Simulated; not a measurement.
# Calculations on CH$_{8}$AlBOSi

## 1. Relaxation

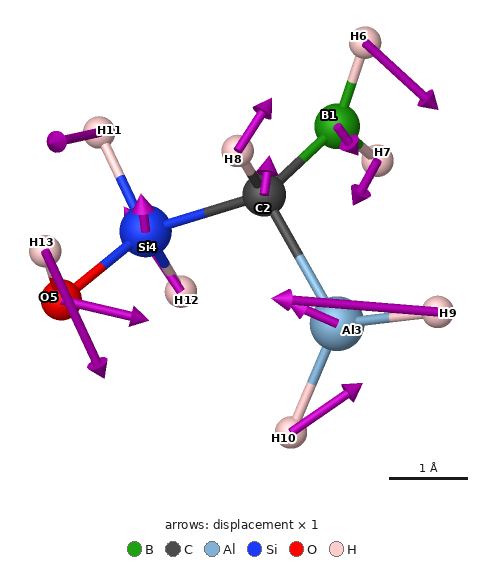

This is a relaxation of CH$_{8}$AlBOSi. The starting structure is drawn; purple arrows show the displacements, at their true length. The two geometries are superimposed by the best rigid fit.

A ball-and-stick model, seen at a tilt.

The run was meant to prepare an end point of a later path (hydrogen shift) calculation, from a guessed geometry; whether the relaxed structure still is that end point isn't judged here.

Computed with an electronic-structure code, RKS B3LYP-D4/def2-SVP. Settings: no spin polarisation; force threshold 0.02 eV/Å; at most 50 steps.

> Which element moves most?

Hydrogen: up to 2.29 Å, against 1.17 Å for oxygen.

> What happened in the run?

After 29 accepted moves (31 points after the start) the energy has fallen by 28.0 kcal/mol. Largest force component: 2 eV/Å at the start, 0.0078 eV/Å at the end. The line search rejected the trial steps at points 19, 29 of the run, counted from 0. The largest move after the best rigid fit is that of H9, 2.29 Å. By element the largest moves are H 2.29 Å, O 1.17 Å, Al 0.72 Å, B 0.55 Å, Si 0.54 Å, C 0.54 Å. Some distances before and after: Al3–O5 3.638 → 1.971 Å, Al3–Si4 3.160 → 2.776 Å, Si4–O5 1.656 → 1.772 Å, C2–Al3 2.003 → 2.100 Å. New bonds form, among them: Al3–O5 (3.64 → 1.97 Å). Bond angles that change, for instance: Si4–O5–H13 100.4° → 128.3°, Al3–C2–Si4 109.3° → 89.6°, C2–Si4–O5 113.4° → 94.1°. Among other motions, torsion angles change about Si4–O5 by about 130°.

## 2. Relaxation

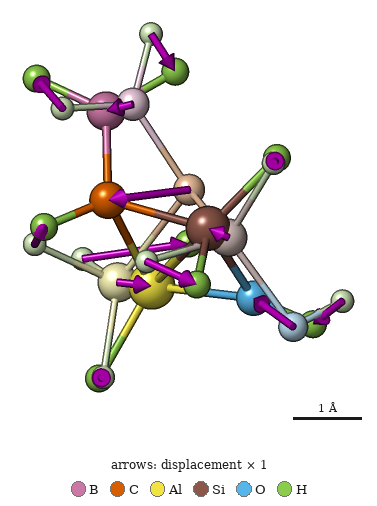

This is a relaxation of CH8AlBOSi. The starting structure is drawn faded, the final one solid; purple arrows show the displacements, at their true length. The two geometries are superimposed by the best rigid fit.

Style: ball-and-stick. Shown from a free direction.

The run was meant to prepare an end point of a later path (hydrogen shift) calculation, from a guessed geometry; whether the relaxed structure still is that end point isn't judged here.

Computed with RKS B3LYP-D4/def2-SVP. Settings: no spin polarisation; force threshold 0.02 eV/Å; at most 50 steps.

> What did the optimiser do to the structure, and how much energy did it gain?

The largest move after the best rigid fit is that of an H atom, 1.64 Å. Largest moves by element: H 1.64 Å, C 1.45 Å, O 1.20 Å, Al 0.56 Å, B 0.45 Å, Si 0.35 Å. Some distances before and after: Al–O 3.638 → 1.971 Å, C–H 2.455 → 1.100 Å, Al–H 1.540 → 2.640 Å, Al–Si 3.160 → 2.776 Å. New bonds form, among them: Al–O (3.64 → 1.97 Å), C–H (2.46 → 1.10 Å). Bonds break, among them: Al–H (1.54 → 2.64 Å). Among the angles between lasting bonds that change: Si–O–H 100.4° → 128.3°, Al–C–Si 109.3° → 89.6°, C–Si–O 113.4° → 94.0°. Among other motions, torsion angles change about O–Si by about 110°. The energy falls by 5.334 eV in 21 accepted moves (22 points after the start). The largest force component goes from 2.9 to 0.015 eV/Å. The line search rejected the trial step at point 18 of the run, counted from 0.

## 3. Path

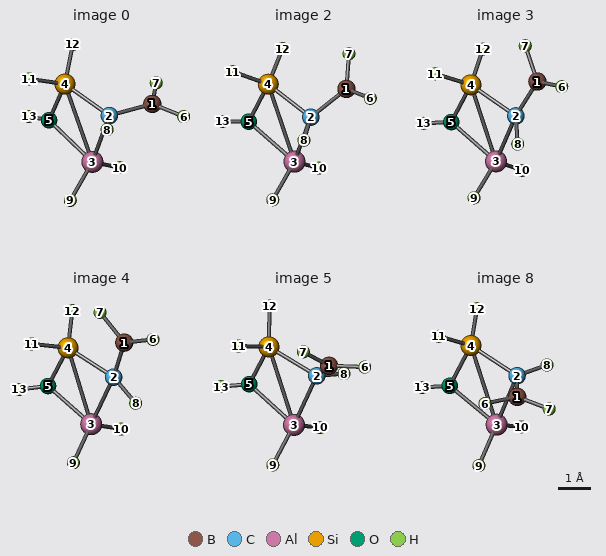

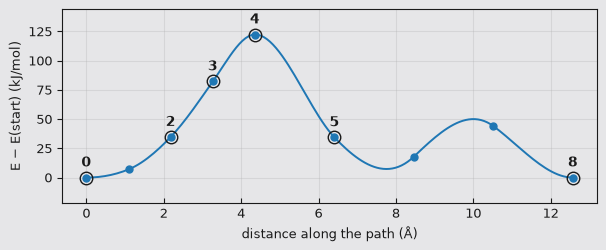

A nudged-elastic-band calculation for CH8AlBOSi. Images are numbered from 0 (start) to 8 (end). Style: ball-and-stick. Shown at a tilt.

All numbers below come from an electronic-structure code, RKS B3LYP-D4/def2-SVP. Set-up: 7 movable images; climbing image; force threshold 0.05 eV/Å; iteration limit 55; starting path through a guess of the saddle point.

> Read off the barrier and say what moves.

The two ends have the same energy, and the highest point, image 4, lies 122.4 kJ/mol above the start. The profile has 2 maxima (images 4, 7) with a dip at image 6 (+18.0 kJ/mol), so the process runs in steps. The path has more than one stage, and so few images may leave a stage unresolved. No bond forms or breaks between the ends. Among the angles between lasting bonds that change up to the highest image: B1–C2–Al3 101.0° → 173.4°, Si4–C2–H8 116.6° → 159.0°. The band converged in 33 iterations. The largest component of the band force went from 120 to 0.044 eV/Å. The climbing image converged on the top of the path. Its vibrational analysis gives one imaginary mode (436i cm⁻¹), as a transition state must have.

The run took 16 min on 2 threads of Intel(R) Xeon(R) Platinum 8259CL CPU @ 2.50GHz (Skylake/Cascade Lake), on a shared host, peak memory 0.31 GiB.
